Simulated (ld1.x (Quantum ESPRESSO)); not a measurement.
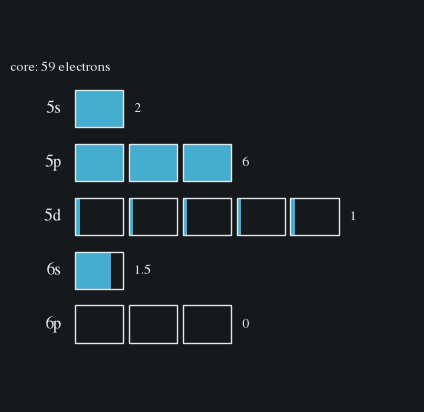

Fig. 1: The valence shells of the reference configuration: a box for each of the 2l + 1 orbitals, shaded by the share of the shell that is filled, with the electron count at the right.

## Pseudopotential generation: Yb (part 1 of 2)

Ytterbium (Yb, Z = 70), core [Kr] 4d10 4f13, reference valence 5s2 5p6 5d1 6s1.5 6p0 (an ion of charge +0.5), valence charge 11. Computed at this level: PAW potential, PBE, scalar-relativistic, made with ld1.x (Quantum ESPRESSO) 7.5.

## The input
```
 &input
   title='Yb', zed=70., rel=1, dft='PBE', iswitch=3,
   config='[Xe] 4f13 5d1 6s1.5 6p0',
   nld=3, rlderiv=2.75, eminld=-7.0, emaxld=5.0, deld=0.02
 /
 &inputp
   pseudotype=3, lpaw=.true., tm=.true., lloc=-2, rcloc=1.85,
   nlcc=.true.,
   which_augfun='PSQ', rmatch_augfun_nc=.true.,
   file_pseudopw='Yb.UPF', file_wfcaegen='ae.wfc', file_wfcncgen='nc.wfc', file_beta='beta', file_chi='chi', file_wfcusgen='us.wfc'
 /
6
5S  1  0   2.00   0.00  2.15  2.30  0.0
6S  2  0   1.50   0.00  2.15  2.30  0.0
5P  2  1   6.00   0.00  2.25  2.55  0.0
6P  3  1   0.00   0.00  2.25  2.55  0.0
5D  3  2   1.00   0.00  1.95  2.20  0.0
5D  3  2   0.00   1.20  1.95  2.20  0.0
 &test
   configts(1)='5s2 5p6 5d1 6s1.5 6p0'
 /
```

## Input of the test run
```
 &input
   title='Yb', zed=70., rel=1, dft='PBE', iswitch=2,
   config='[Xe] 4f13 5d1 6s1.5 6p0'
 /
 &test
   file_pseudo='Yb.UPF', nconf=8,
   configts(1)='5s2 5p6 5d1 6s1.5 6p0',
   configts(2)='5s2 5p6 5d1 6s2 6p0',
   configts(3)='5s2 5p6 5d1 6s1 6p0',
   configts(4)='5s2 5p6 5d1 6s0 6p0',
   configts(5)='5s2 5p5 5d1 6s2 6p0',
   configts(6)='5s2 5p6 5d2 6s1 6p0',
   configts(7)='5s2 5p6 5d0 6s2 6p0',
   configts(8)='5s2 5p6 5d1 6s0 6p1'
 /
```

Hardware: 1 CPU thread, shared host.

Launched with:
```bash
ld1.x < Yb.in > Yb.out
```

## The program's output
```
     Program LD1 v.7.5
     --------------------------- All-electron run ----------------------------

     Yb
     scalar relativistic calculation

     atomic number is 70.00
     dft =PBE   lsd =0 sic =0 latt =0  beta=0.20 tr2=1.0E-14
     Exchange-correlation= PBE
                           (   1   4   3   4   0   0   0)
     mesh =1269 r(mesh) =  99.63413 a.u. xmin = -7.00 dx = 0.01250
     1 Ry =  13.60569312 eV, c = 137.03599908

     n l     nl                  e(Ry)          e(Ha)          e(eV)
     1 0     1S 1( 2.00)     -4502.2228     -2251.1114    -61255.8618
     2 0     2S 1( 2.00)      -763.4270      -381.7135    -10386.9540
     2 1     2P 1( 6.00)      -672.8556      -336.4278     -9154.6672
     3 0     3S 1( 2.00)      -172.7245       -86.3623     -2350.0368
     3 1     3P 1( 6.00)      -145.4280       -72.7140     -1978.6485
     4 0     4S 1( 2.00)       -34.6244       -17.3122      -471.0894
     4 1     4P 1( 6.00)       -25.6575       -12.8288      -349.0887
     3 2     3D 1(10.00)      -112.2164       -56.1082     -1526.7821
     5 0     5S 1( 2.00)        -4.5932        -2.2966       -62.4930
     5 1     5P 1( 6.00)        -2.5120        -1.2560       -34.1778
     4 2     4D 1(10.00)       -13.8593        -6.9297      -188.5660
     4 3     4F 1(13.00)        -0.9380        -0.4690       -12.7627
     5 2     5D 1( 1.00)        -0.3497        -0.1748        -4.7575
     6 0     6S 1( 1.50)        -0.5311        -0.2656        -7.2262
     6 1     6P 1( 0.00)        -0.2613        -0.1306        -3.5547

     final scf error:  5.1E-15 reached in  35 iterations

     Etot =  -28119.031718 Ry,  -14059.515859 Ha, -382578.916477 eV

     Ekin =   30648.010200 Ry,   15324.005100 Ha,  416987.421616 eV
     Encl =  -69173.474360 Ry,  -34586.737180 Ha, -941153.064393 eV
     Eh   =   10991.046691 Ry,    5495.523346 Ha,  149540.808384 eV
     Exc  =    -584.614250 Ry,    -292.307125 Ha,   -7954.082084 eV

     normalization and overlap integrals

     s(1S/1S) =  1.000000  <r> =   0.0197  <r2> =    0.0005  r(max) =   0.0123
     s(2S/2S) =  1.000000  <r> =   0.0833  <r2> =    0.0082  r(max) =   0.0708
     s(2P/2P) =  1.000000  <r> =   0.0741  <r2> =    0.0067  r(max) =   0.0572
     s(3S/3S) =  1.000000  <r> =   0.2167  <r2> =    0.0537  r(max) =   0.1997
     s(3P/3P) =  1.000000  <r> =   0.2162  <r2> =    0.0542  r(max) =   0.1972
     s(4S/4S) =  1.000000  <r> =   0.4875  <r2> =    0.2683  r(max) =   0.4557
     s(4P/4P) =  1.000000  <r> =   0.5176  <r2> =    0.3049  r(max) =   0.4790
     s(3D/3D) =  1.000000  <r> =   0.1961  <r2> =    0.0451  r(max) =   0.1595
     s(5S/5S) =  1.000000  <r> =   1.1921  <r2> =    1.6006  r(max) =   1.0661
     s(5P/5P) =  1.000000  <r> =   1.4153  <r2> =    2.2825  r(max) =   1.2232
     s(4D/4D) =  1.000000  <r> =   0.5585  <r2> =    0.3621  r(max) =   0.4912
     s(4F/4F) =  1.000000  <r> =   0.7405  <r2> =    0.7297  r(max) =   0.4790
     s(5D/5D) =  1.000000  <r> =   2.6680  <r2> =    8.8054  r(max) =   1.8249
     s(6S/6S) =  1.000000  <r> =   3.5349  <r2> =   14.1553  r(max) =   3.0465
     s(6P/6P) =  1.000000  <r> =   4.8197  <r2> =   26.4705  r(max) =   4.0613

     ------------------------ End of All-electron run ------------------------

     --------------------- Generating PAW atomic setup --------------------

      Generating local potential from pseudized AE potential:
      Matching radius rcloc =   1.8500
      Enforcing V''(0)=0 (lloc=-2)

      Local pseudo, rcloc= 1.871 Estimated cut-off energy=     9.16 Ry

      Computing core charge for nlcc:

       r > 0.95 : true rho core
       r < 0.95 : rho core = a sin(br)/r    a=  25.56  b=   2.76

      Integrated core pseudo-charge :  12.91
      Wfc-us  5S rcutus= 2.285  Estimated cut-off energy=    11.01 Ry
      Wfc-us  6S rcutus= 2.285  Estimated cut-off energy=    22.49 Ry
      Wfc-us  5P rcutus= 2.526  Estimated cut-off energy=    13.63 Ry
      Wfc-us  6P rcutus= 2.526  Estimated cut-off energy=    25.62 Ry
      Wfc-us  5D rcutus= 2.174  Estimated cut-off energy=    23.78 Ry
      Wfc-us  5D rcutus= 2.174  Estimated cut-off energy=    30.98 Ry

     Required augmentation: PSQ   radius:    2.550000

     Q pseudized with Bessel functions
     Expected ecutrho=     109.1221 due to l1=  2   l2=  2

     Estimated PAW energy = -650.340012 Ryd

     The PAW screened D coefficients
    -0.52390     1.64455     0.00000     0.00000     0.00000     0.00000
     1.64455     0.91713     0.00000     0.00000     0.00000     0.00000
     0.00000     0.00000    -1.35411     0.30864     0.00000     0.00000
     0.00000     0.00000     0.30864    -0.09671     0.00000     0.00000
     0.00000     0.00000     0.00000     0.00000    -0.14877    -0.14540
     0.00000     0.00000     0.00000     0.00000    -0.14540    -0.13271

     The PAW descreened D coefficients (US)
     0.15132    -0.69080     0.00000     0.00000     0.00000     0.00000
    -0.69080    -1.45663     0.00000     0.00000     0.00000     0.00000
     0.00000     0.00000     1.19539    -0.59595     0.00000     0.00000
     0.00000     0.00000    -0.59595    -1.81356     0.00000     0.00000
     0.00000     0.00000     0.00000     0.00000     0.06219     0.06907
     0.00000     0.00000     0.00000     0.00000     0.06907     0.09360

     ------------------- End of pseudopotential generation -------------------

     --------------------------- All-electron run ----------------------------

     Yb
     scalar relativistic calculation

     atomic number is 70.00
     dft = SLA  PW   PBX  PBC   lsd =0 sic =0 latt =0  beta=0.20 tr2=1.0E-14
     Exchange-correlation=  SLA  PW   PBX  PBC
                           (   1   4   3   4   0   0   0)
     mesh =1269 r(mesh) =  99.63413 a.u. xmin = -7.00 dx = 0.01250
     1 Ry =  13.60569312 eV, c = 137.03599908

     n l     nl                  e(Ry)          e(Ha)          e(eV)
     1 0     1S 1( 2.00)     -4502.2228     -2251.1114    -61255.8618
     2 0     2S 1( 2.00)      -763.4270      -381.7135    -10386.9540
     2 1     2P 1( 6.00)      -672.8556      -336.4278     -9154.6672
     3 0     3S 1( 2.00)      -172.7245       -86.3623     -2350.0368
     3 1     3P 1( 6.00)      -145.4280       -72.7140     -1978.6485
     4 0     4S 1( 2.00)       -34.6244       -17.3122      -471.0894
     4 1     4P 1( 6.00)       -25.6575       -12.8288      -349.0887
     3 2     3D 1(10.00)      -112.2164       -56.1082     -1526.7821
     5 0     5S 1( 2.00)        -4.5932        -2.2966       -62.4930
     5 1     5P 1( 6.00)        -2.5120        -1.2560       -34.1778
     4 2     4D 1(10.00)       -13.8593        -6.9297      -188.5660
     4 3     4F 1(13.00)        -0.9380        -0.4690       -12.7627
     5 2     5D 1( 1.00)        -0.3497        -0.1748        -4.7575
     6 0     6S 1( 1.50)        -0.5311        -0.2656        -7.2262
     6 1     6P 1( 0.00)        -0.2613        -0.1306        -3.5547

     final scf error:  5.1E-15 reached in  35 iterations

     Etot =  -28119.031718 Ry,  -14059.515859 Ha, -382578.916477 eV

     Ekin =   30648.010200 Ry,   15324.005100 Ha,  416987.421616 eV
     Encl =  -69173.474360 Ry,  -34586.737180 Ha, -941153.064393 eV
     Eh   =   10991.046691 Ry,    5495.523346 Ha,  149540.808384 eV
     Exc  =    -584.614250 Ry,    -292.307125 Ha,   -7954.082084 eV

     normalization and overlap integrals

     s(1S/1S) =  1.000000  <r> =   0.0197  <r2> =    0.0005  r(max) =   0.0123
     s(2S/2S) =  1.000000  <r> =   0.0833  <r2> =    0.0082  r(max) =   0.0708
     s(2P/2P) =  1.000000  <r> =   0.0741  <r2> =    0.0067  r(max) =   0.0572
     s(3S/3S) =  1.000000  <r> =   0.2167  <r2> =    0.0537  r(max) =   0.1997
     s(3P/3P) =  1.000000  <r> =   0.2162  <r2> =    0.0542  r(max) =   0.1972
     s(4S/4S) =  1.000000  <r> =   0.4875  <r2> =    0.2683  r(max) =   0.4557
     s(4P/4P) =  1.000000  <r> =   0.5176  <r2> =    0.3049  r(max) =   0.4790
     s(3D/3D) =  1.000000  <r> =   0.1961  <r2> =    0.0451  r(max) =   0.1595
     s(5S/5S) =  1.000000  <r> =   1.1921  <r2> =    1.6006  r(max) =   1.0661
     s(5P/5P) =  1.000000  <r> =   1.4153  <r2> =    2.2825  r(max) =   1.2232
     s(4D/4D) =  1.000000  <r> =   0.5585  <r2> =    0.3621  r(max) =   0.4912
     s(4F/4F) =  1.000000  <r> =   0.7405  <r2> =    0.7297  r(max) =   0.4790
     s(5D/5D) =  1.000000  <r> =   2.6680  <r2> =    8.8054  r(max) =   1.8249
     s(6S/6S) =  1.000000  <r> =   3.5349  <r2> =   14.1553  r(max) =   3.0465
     s(6P/6P) =  1.000000  <r> =   4.8197  <r2> =   26.4705  r(max) =   4.0613

     ------------------------ End of All-electron run ------------------------

     Computing logarithmic derivative in   2.73950
     Computing logarithmic derivative in   2.73950
     Computing the partial wave expansion
     R is outside the sphere for l=    0 j= 0.00
     R is outside the sphere for l=    0 j= 0.00
     R is outside the sphere for l=    1 j= 0.00
     R is outside the sphere for l=    1 j= 0.00
     R is outside the sphere for l=    2 j= 0.00
     R is outside the sphere for l=    2 j= 0.00

     ---------------------- Testing the pseudopotential ----------------------

     Yb
     scalar relativistic calculation

     atomic number is 70.00   valence charge is 11.00
     dft = SLA  PW   PBX  PBC   lsd =0 sic =0 latt =0  beta=0.20 tr2=1.0E-14
     mesh =1269 r(mesh) =  99.63413 xmin = -7.00 dx = 0.01250

     n l     nl             e AE (Ry)        e PS (Ry)    De AE-PS (Ry)
     1 0     5S   1( 2.00)       -4.59315       -4.59312       -0.00003
     2 1     5P   1( 6.00)       -2.51202       -2.51199       -0.00003
     3 2     5D   1( 1.00)       -0.34967       -0.34966       -0.00001
     2 0     6S   1( 1.50)       -0.53112       -0.53112       -0.00000
     3 1     6P   1( 0.00)       -0.26126       -0.26126       -0.00001

     eps = 6.3E-15  iter =  7

     Etot =  -28119.031718 Ry,  -14059.515859 Ha, -382578.916477 eV
     Etotps =  -650.340010 Ry,    -325.170005 Ha,   -8848.326604 eV

     Ekin =     171.331492 Ry,      85.665746 Ha,    2331.083698 eV
     Encl =    -295.943867 Ry,    -147.971934 Ha,   -4026.521439 eV
     Ehrt =      58.886741 Ry,      29.443371 Ha,     801.194931 eV
     Ecxc =    -584.614376 Ry,    -292.307188 Ha,   -7954.083794 eV
     (Ecc =     -25.602858 Ry,     -12.801429 Ha,    -348.344624 eV)

     ---------------------- End of pseudopotential test ----------------------
```

## Output of the test run (extracts)
```
     ---------------------- Testing the pseudopotential ----------------------

     Yb
     scalar relativistic calculation

     atomic number is 70.00   valence charge is 11.00
     dft =SLA  PW   PBX  PBC   lsd =0 sic =0 latt =0  beta=0.20 tr2=1.0E-14
     mesh =1269 r(mesh) =  99.63413 xmin = -7.00 dx = 0.01250

     n l     nl             e AE (Ry)        e PS (Ry)    De AE-PS (Ry)
     1 0     5S   1( 2.00)       -4.59315       -4.59312       -0.00003
     2 1     5P   1( 6.00)       -2.51202       -2.51199       -0.00003
     3 2     5D   1( 1.00)       -0.34967       -0.34966       -0.00001
     2 0     6S   1( 1.50)       -0.53112       -0.53112       -0.00000
     3 1     6P   1( 0.00)       -0.26126       -0.26126       -0.00001

     eps = 6.3E-15  iter =  7

     Etot =  -28119.031718 Ry,  -14059.515859 Ha, -382578.916477 eV
     Etotps =  -650.340010 Ry,    -325.170005 Ha,   -8848.326604 eV

     Ekin =     171.331492 Ry,      85.665746 Ha,    2331.083698 eV
     Encl =    -295.943867 Ry,    -147.971934 Ha,   -4026.521439 eV
     Ehrt =      58.886741 Ry,      29.443371 Ha,     801.194931 eV
     Ecxc =    -584.614376 Ry,    -292.307188 Ha,   -7954.083794 eV
     (Ecc =     -25.602858 Ry,     -12.801429 Ha,    -348.344624 eV)

     ---------------------- End of pseudopotential test ----------------------

     ---------------------- Testing the pseudopotential ----------------------

     Yb
     scalar relativistic calculation

     atomic number is 70.00   valence charge is 11.00
     dft =SLA  PW   PBX  PBC   lsd =0 sic =0 latt =0  beta=0.20 tr2=1.0E-14
     mesh =1269 r(mesh) =  99.63413 xmin = -7.00 dx = 0.01250

     n l     nl             e AE (Ry)        e PS (Ry)    De AE-PS (Ry)
     1 0     5S   1( 2.00)       -4.36142       -4.36646        0.00504  !
     2 1     5P   1( 6.00)       -2.27997       -2.28030        0.00033
     3 2     5D   1( 1.00)       -0.13672       -0.13478       -0.00194
     2 0     6S   1( 2.00)       -0.33616       -0.33868        0.00252
     3 1     6P   1( 0.00)       -0.09848       -0.09570       -0.00278

     eps = 4.9E-15  iter = 22

     Etot =  -28119.247771 Ry,  -14059.623885 Ha, -382581.856019 eV
     Etotps =  -650.556805 Ry,    -325.278402 Ha,   -8851.276243 eV
     dEtot_ae =      -0.216052 Ry
     dEtot_ps =      -0.216794 Ry,   Delta E=       0.000742 Ry

     Ekin =     172.615721 Ry,      86.307861 Ha,    2348.556532 eV
     Encl =    -299.738402 Ry,    -149.869201 Ha,   -4078.148712 eV
     Ehrt =      61.327405 Ry,      30.663702 Ha,     834.401848 eV
     Ecxc =    -584.761529 Ry,    -292.380764 Ha,   -7956.085911 eV
     (Ecc =     -25.602858 Ry,     -12.801429 Ha,    -348.344624 eV)

     ---------------------- End of pseudopotential test ----------------------
```

(Continued in part 2.) Outcome of the run: generated, but the overlap operator is not positive, so unusable.

The run behind this took 2.2 s on one thread (processor not recorded).
